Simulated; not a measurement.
# free-standing triangular Co monolayer, spacing 2.375 A: parallel and opposed starts

Wanted: the moments of free-standing triangular Co monolayer, spacing 2.375 A and the energy of each order that was tried.

Program: an electronic-structure code. Level of theory: PBE; plane-wave spin-polarised DFT, collinear, PAW, self-consistent single point; PAW set soft_1. Results are calculated unless marked as measured.

**1. The starting structure**

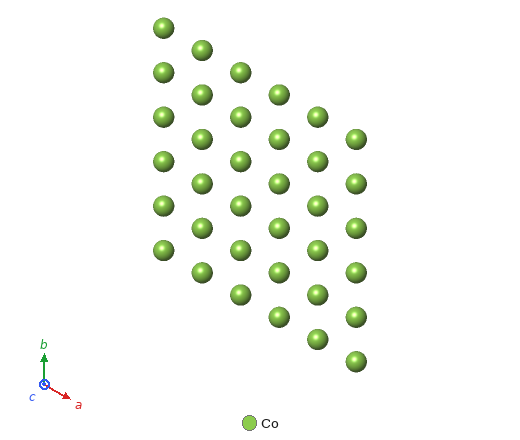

The cell as given, from above (cobalt green). 5×5×1 cells are drawn. Some periodic images of atoms are drawn too.

The cell holds 1 atom: 1 Co. Cell: a = 2.375 Å, b = 2.375 Å, c = 14.000 Å, α = 90.0°, β = 90.0°, γ = 120.0°. model lattice. Vacuum lies along c.

**2. Start 1: ferro +**

The first start has every moment pointing the same way.

File input.yaml:

```yaml
crystal:
  lattice:
    - [2.375, 0.0, 0.0]
    - [-1.1875, 2.05681, 0.0]
    - [0.0, 0.0, 14.0]
  atoms:
    - { symbol: Co, position: [0.0, 0.0, 0.5], spin: 2.0 }
magnetization:
  spin_polarized: true
kpoints:
  mp_grid: { grid: [22, 22, 1] }
hamiltonian:
  xc: pbe
  pseudopotentials: { kind: paw, paw: { folder: soft_1 } }
scf:
  occupations: { method: fermi_dirac, width: 0.05 }
  lower_state_search: "off"
checkpoint:
  write: ground.run
  compress: false
  write_wavefunctions: false
  write_every: 100000
```

The run is started by

```console
$ dft run input.yaml --threads 4 --pin off --max-ram 8192MiB --backend cpu --events-out ev --progress --plain --runs-dir out
```

Numbers of over 12 decimals in the logs are rounded to 6 here.

The log of the run:

```text
Engine: dft, aarch64-unknown-linux-gnu
Pseudopotentials: kind: paw
Pseudopotential: Co, paw, valence charge 17, recommended cutoff 420 eV (normal), soft_1/Co.paw
Functional definition: PBE
  parameter kappa = 0.804
  parameter beta = 0.066725
  exchange = pbe_x(kappa = kappa, mu = beta*pi^2/3)
  correlation = pbe_c(beta = beta)
Crystal: 1 atoms, lattice volume = 68.389 Å³
Basis set: ecut = 420 eV, 1283 PW (Γ)
Bands: 14, of which v1, the nominal top of the filled ones, is band 9 counted from 1 (8 counted from 0)
Symmetry: 24 space group operations
Space group: P6/mmm (ITA 191), of the structure as read, at distance tolerance 4.1e-5 Å
Magnetic group: BNS 191.233 (UNI 1463), of the structure as read, at distance tolerance 4.1e-5 Å
k-points: 52 of 484
Non-local potential: Co, projectors of the file, l = 0: 3, l = 1: 2, l = 2: 3, l = 3: 1
PAW form: soft (Blöchl's): semilocal exchange-correlation on the pseudo side does not see the compensation charge
PAW one-centre angular grid: Co, 590 points (default); XC on 64 Gauss nodes
Initial density: superposition of atomic densities (neutral atoms: chi_scale 0, normalization atom)
Starting moments: Σ|m| = 2 μB on 1 of 1 site
Initial wavefunctions: pseudopotential atomic-orbital guess
Functional: x = pbe(κ = 0.804, μ = 0.219515), c = pbe(β = 0.066725)
SCF iter   1: F=—  HF=-5125.065831 eV  |F-HF|=—  |Δ(HF+E_count)|=         —  Δρ=2.86e-2 (↑2.86e-2 ↓2.40e-2)  dr2=1.79e0  dr2_m=8.72e-2  M=1.893 μB ∫|m|=1.898 μB  β_m=1.00  ethr=3.10e-3  ⟨swp⟩=6.2  Hψ=8757  notcnv=0
preconditioner: auto → LDOS  [metal: Δε(μ)=0.015 eV  Ē_g=10.304 eV  σ=0.050 eV  W_gap=0.07  n_scr=8 (ndim 8)  ℏωp=13.5 eV  f_vac=0.695  D(μ)=1.77/eV (n_scr^D=8)]
spin=Collinear: LDOS preconditioning applied to the charge; magnetization (m = ρ↑ − ρ↓) channel mixes plain (no charge-response kernel on spin).
SCF iter   2: F=—  HF=-5124.884613 eV  |F-HF|=—  |Δ(HF+E_count)|=   1.81e-1  Δρ=1.68e-2 (↑1.68e-2 ↓8.67e-3)  dr2=7.09e-1  dr2_m=1.90e-2  M=1.893 μB ∫|m|=1.947 μB  β_m=1.00  ethr=3.10e-3  ⟨swp⟩=2.1  Hψ=2755  notcnv=0  defer=49
SCF iter   3: F=—  HF=-5124.704901 eV  |F-HF|=—  |Δ(HF+E_count)|=   1.80e-1  Δρ=6.00e-3 (↑4.00e-3 ↓6.00e-3)  dr2=4.77e-2  dr2_m=5.08e-3  M=1.872 μB ∫|m|=1.970 μB  β_m=1.00  ethr=3.10e-3  ⟨swp⟩=3.4  Hψ=2654  notcnv=0  defer=49
SCF iter   4: F=—  HF=-5124.721758 eV  |F-HF|=—  |Δ(HF+E_count)|=   1.69e-2  Δρ=3.79e-3 (↑3.79e-3 ↓3.01e-3)  dr2=1.71e-2  dr2_m=1.28e-3  M=1.873 μB ∫|m|=1.991 μB  β_m=1.00  ethr=2.81e-4  ⟨swp⟩=2.7  Hψ=2983  notcnv=0  defer=53
SCF iter   5: F=—  HF=-5124.737811 eV  |F-HF|=—  |Δ(HF+E_count)|=   1.61e-2  Δρ=1.96e-3 (↑1.67e-3 ↓1.96e-3)  dr2=9.74e-4  dr2_m=1.64e-3  M=1.886 μB ∫|m|=2.020 μB  β_m=1.00  ethr=1.01e-4  ⟨swp⟩=2.2  Hψ=2202  notcnv=0  defer=53
SCF iter   6: F=—  HF=-5124.743141 eV  |F-HF|=—  |Δ(HF+E_count)|=   5.33e-3  Δρ=9.39e-4 (↑5.38e-4 ↓9.39e-4)  dr2=2.58e-4  dr2_m=1.62e-4  M=1.889 μB ∫|m|=2.029 μB  β_m=1.00  ethr=5.73e-6  ⟨swp⟩=2.0  Hψ=2424  notcnv=0  defer=53
SCF iter   7: F=—  HF=-5124.747778 eV  |F-HF|=—  |Δ(HF+E_count)|=   4.64e-3  Δρ=3.56e-4 (↑3.56e-4 ↓1.57e-4)  dr2=8.58e-5  dr2_m=2.78e-5  M=1.890 μB ∫|m|=2.032 μB  β_m=0.30  ethr=1.52e-6  ⟨swp⟩=2.1  Hψ=2815  notcnv=0  defer=53
Mixer restart at iter 7: flushing history
spin-set hold released at iteration 7 (site moments contracting): the magnetisation degrees of freedom join the quasi-Newton model from the next iteration; the mixer history was flushed
SCF iter   8: F=—  HF=-5124.750529 eV  |F-HF|=—  |Δ(HF+E_count)|=   2.75e-3  Δρ=3.67e-4 (↑3.17e-4 ↓3.67e-4)  dr2=2.13e-5  dr2_m=6.71e-5  M=1.891 μB ∫|m|=2.036 μB  β_m=0.65  ethr=5.05e-7  ⟨swp⟩=2.1  Hψ=2652  notcnv=0  defer=53
SCF iter   9: F=—  HF=-5124.753453 eV  |F-HF|=—  |Δ(HF+E_count)|=   2.92e-3  Δρ=5.55e-4 (↑5.55e-4 ↓1.41e-4)  dr2=9.67e-5  dr2_m=5.76e-5  M=1.892 μB ∫|m|=2.045 μB  β_m=0.71  ethr=1.25e-7  ⟨swp⟩=3.0  Hψ=3058  notcnv=0  defer=53
SCF iter  10: F=—  HF=-5124.753478 eV  |F-HF|=—  |Δ(HF+E_count)|=   2.55e-5  Δρ=4.51e-4 (↑7.27e-5 ↓4.51e-4)  dr2=1.15e-4  dr2_m=2.36e-5  M=1.893 μB ∫|m|=2.047 μB  β_m=0.74  ethr=1.25e-7  ⟨swp⟩=2.6  Hψ=2850  notcnv=0  defer=53
SCF iter  11: F=—  HF=-5124.753471 eV  |F-HF|=—  |Δ(HF+E_count)|=   7.72e-6  Δρ=4.51e-5 (↑1.23e-5 ↓4.51e-5)  dr2=7.80e-7  dr2_m=4.58e-7  M=1.893 μB ∫|m|=2.048 μB  β_m=0.87  ethr=1.25e-7  ⟨swp⟩=2.5  Hψ=2647  notcnv=0  defer=53
iter 12 met the thresholds in force, and the SCF goes on: an eigenvalue changes by 5.35 meV, over its tolerance of 0.50 meV (output.eigenvalues, Limitations)
SCF iter  12: F=-5124.753472 eV  HF=-5124.753472 eV  |F-HF|=1.08e-7  |Δ(HF+E_count)|=   1.13e-6  Δρ=7.87e-6 (↑3.77e-6 ↓7.87e-6)  dr2=2.19e-8  dr2_m=1.43e-8  M=1.893 μB ∫|m|=2.048 μB  β_m=0.93  ethr=5.88e-10  ⟨swp⟩=2.0  Hψ=4313  notcnv=0
SCF iter  13: F=-5124.753472 eV  HF=-5124.753472 eV  |F-HF|=1.40e-9  |Δ(HF+E_count)|=   1.32e-7  Δρ=1.69e-6 (↑7.57e-7 ↓1.69e-6)  dr2=1.29e-9  dr2_m=3.71e-10  M=1.893 μB ∫|m|=2.048 μB  ethr=1.29e-10  ⟨swp⟩=1.1  Hψ=4286  notcnv=0
SCF 1 converged in 13 iterations: F = -5124.753472 eV  dr2 = 1.29e-9
  greatest PAW one-centre occupation: 1.001 electrons in one spin orbital (limit 2), on the Co atom at site 0 (counted from 0), in its partial waves of l = 1
SCF converged after 13 iterations
an eigenvalue changed by more than its tolerance at an iteration that met the thresholds in force, so the SCF went on 1 time: the last check found none over its tolerance
Magnetization: 1.8925 μB (9.4463 up, 7.5537 down)
Absolute magnetization: 2.0492 μB (∫|ρ↑−ρ↓|, with the PAW one-centre terms)
Spin contamination: 0.0442 ħ² per cell (⟨S²⟩ above its minimum at these occupations)
Per-site moments (μB) at R_I (Å): [(1.937781, 0.979687)]
Free energy (F): -5124.753472 eV
Harris-Foulkes:  -5124.753472 eV  (|F-HF|=1.40e-9)
Internal energy: -5124.741087 eV  (E = F + TS)
E sigma→0 (E₀):  -5124.747280 eV
Entropy (-TS):   -0.012384 eV (-12.384 meV/atom)
Fermi energy:    -1.227705 eV
--- Per-component energies (eV) ---
  E_band       = -580.142431
  E_kinetic    = 289.036342
  E_local      = -12847.031176  (includes V_loc(G=0)·N_el)
  E_nonlocal   = 435.507751
  E_hartree    = 6106.271513
  E_xc         = -90.141356
  E_vxc        = -115.805356  (∫ρ·V_xc dr)
  E_paw        = -1571.783951  (= ΣΔE_a)
  E_vpaw       = -554.389859  (= ΣTr[D̂ρ^β])
  E_aug_tail   = -0.000020  (compensation charges beyond the density's cutoff)
  E_ewald      = 2553.399809
  E_smearing   = -0.012384  (= −TS)
  E_closure    = 0.000000  (closes the sum)
  Σ components = -5124.753472   (vs F -5124.753472, Δ=0.00e0)
```

It took 2.6 s on 4 threads of Arm Neoverse V2, shared host; peak memory 0.45 GiB; 7.2 s of CPU time.

Site moment by atom:

| atom | site moment (μB) |
| --- | --- |
| Co1 | 1.94 |

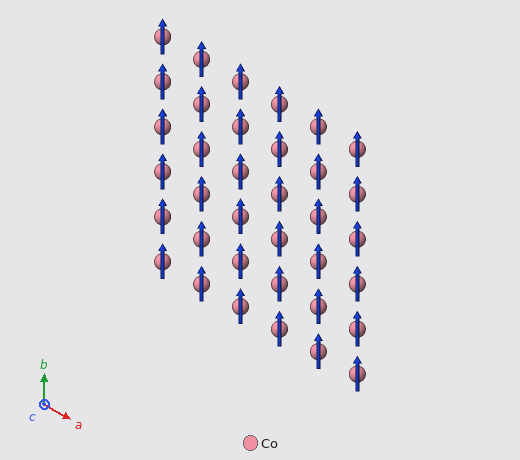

Site moment as arrows, the longest 1.94 μB. Up and down stand for the sign. Arrows give size and sign along the axis of quantisation, drawn up and down the page. 5×5×1 cells are drawn. Some periodic images of atoms are drawn too.

The run ends ferromagnetic, with moments up to 1.94 μB.

**3. Start 2: antiferro q=(0,1/2,0) +−**

Wavevectors q are in fractions of the reciprocal vectors of the first cell as typed.

Opposed moments come next; the k mesh has the same density, so that energies compare.

The cell is doubled to 2 atoms to hold this order.

input.yaml, the sections that differ from step 2:

```yaml
crystal:
  lattice:
    - [2.375, 0.0, 0.0]
    - [-2.375, 4.11362, 0.0]
    - [0.0, 0.0, 14.0]
  atoms:
    - { symbol: Co, position: [0.0, 0.0, 0.5], spin: 2.0 }
    - { symbol: Co, position: [0.0, 0.5, 0.5], spin: -2.0 }
kpoints:
  mp_grid: { grid: [22, 11, 1] }
# magnetization, hamiltonian, scf, checkpoint: as in step 2
```

The log of the run:

```text
[...]
Crystal: 2 atoms, lattice volume = 136.778 Å³
Basis set: ecut = 420 eV, 2625 PW (Γ)
Bands: 23, of which v1, the nominal top of the filled ones, is band 17 counted from 1 (16 counted from 0)
Symmetry: 8 space group operations
[...]
k-points: 72 of 242
[...]
Starting moments: Σ|m| = 4 μB on 2 of 2 sites
Starting magnetic order: antiferromagnet; a translation exchanges its spin sublattices: spin-degenerate at every k-point
[...]
SCF iter   1: F=—  HF=-10249.572966 eV  |F-HF|=—  |Δ(HF+E_count)|=         —  Δρ=3.00e-2 (↑3.00e-2 ↓3.00e-2)  dr2=4.06e0  dr2_m=2.91e-1  M=0.000 μB ∫|m|=3.365 μB  β_m=0.30  ethr=3.10e-3  ⟨swp⟩=8.0  Hψ=8733  notcnv=0  defer=2
[...]
SCF iter  17: F=-10248.962907 eV  HF=-10248.962907 eV  |F-HF|=4.20e-8  |Δ(HF+E_count)|=   2.44e-7  Δρ=6.23e-6 (↑6.23e-6 ↓6.23e-6)  dr2=7.20e-8  dr2_m=1.79e-8  M=0.000 μB ∫|m|=3.137 μB  ethr=2.94e-10  ⟨swp⟩=3.5  Hψ=4432  notcnv=0
SCF 1 converged in 17 iterations: F = -10248.962907 eV  dr2 = 7.20e-8
[...]
SCF converged after 17 iterations
Magnetization: 0.0000 μB (17.0000 up, 17.0000 down)
Absolute magnetization: 3.1373 μB (∫|ρ↑−ρ↓|, with the PAW one-centre terms)
[...]
Per-site moments (μB) at R_I (Å): [(1.456015, 0.979687), (-1.456015, 0.979687)]
Free energy (F): -10248.962907 eV
[...]
Internal energy: -10248.911993 eV  (E = F + TS)
E sigma→0 (E₀):  -10248.937450 eV
Entropy (-TS):   -0.050914 eV (-25.457 meV/atom)
Fermi energy:    -1.123212 eV
[...]
```

Elapsed: 4.8 s, on 4 threads; peak memory 0.65 GiB.

Site moment by atom:

| atom | site moment (μB) |
| --- | --- |
| Co1 | 1.46 |
| Co2 | -1.46 |

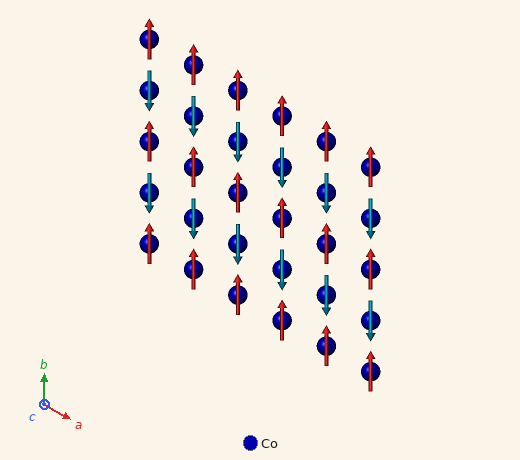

Site moment as arrows, the longest 1.46 μB. Up and down stand for the sign. Arrows give size and sign along the axis of quantisation, drawn up and down the page. The two directions have two colours. 5×2×1 cells are drawn. Some periodic images of atoms are drawn too.

The run ends antiferromagnetic, with moments up to 1.46 μB, 272 meV an atom above the first run in free energy.

**4. Ranking**

Lowest of the starts tried; no proof of the ground state. Ranking, by row:

| typed order | final state | order kept | energy over the lowest (meV an atom) | energy (meV a magnetic atom) | largest moment (μB) | net moment (μB a cell) | atoms |
| --- | --- | --- | --- | --- | --- | --- | --- |
| ferro + | ferromagnetic | yes | 0 | 0 | 1.938 | 1.893 | 1 |
| antiferro q=(0,1/2,0) +- | antiferromagnetic | yes | 272 | 272 | 1.456 | 0 | 2 |

**5. Outcome**

| Quantity | Value |
| --- | --- |
| lowest state found | ferromagnetic (typed ferro +) |
| largest site moment in that state | 1.94 μB |
| net moment a cell in that state | 1.89 μB |
| next state | antiferromagnetic, 272 meV a magnetic atom higher |

**Reading.** Of the runs that finished, the ferromagnetic state from the start «ferro +» lies lowest, with moments up to 1.94 μB, 272 meV a magnetic atom below the next, an antiferromagnetic state. The moment on Co1 and its copies runs from 1.46 to 1.94 μB over the orders, so it hangs on the order, and a model of rigid spins is rough.

**Limits.** Only free energies at a smearing of 0.05 eV are compared; with states at the Fermi level the differences shift at zero width. Only 2 distinct end states were reached, which is no proof of the ground state: further patterns and wavevectors are not in the ranking. The program's own search for lower states was off in the run that this rests on.

[Logs and program files are shortened in this print: banners, set-up blocks, solver, clock and traceback lines can be left out without a mark of their own.]

[Logs are printed without paths, hosts, clocks, repeated set-up lines and the standing remarks that a program may print on its own settings, such as how far it seeks lower states.]

[Hosts, paths, dates, database ids (printed as entryN), source tags and the programs' standing remarks are cut or masked in the printed files.]

[Where a cell is said to come from a database of computed structures, the database is the Materials Project.]
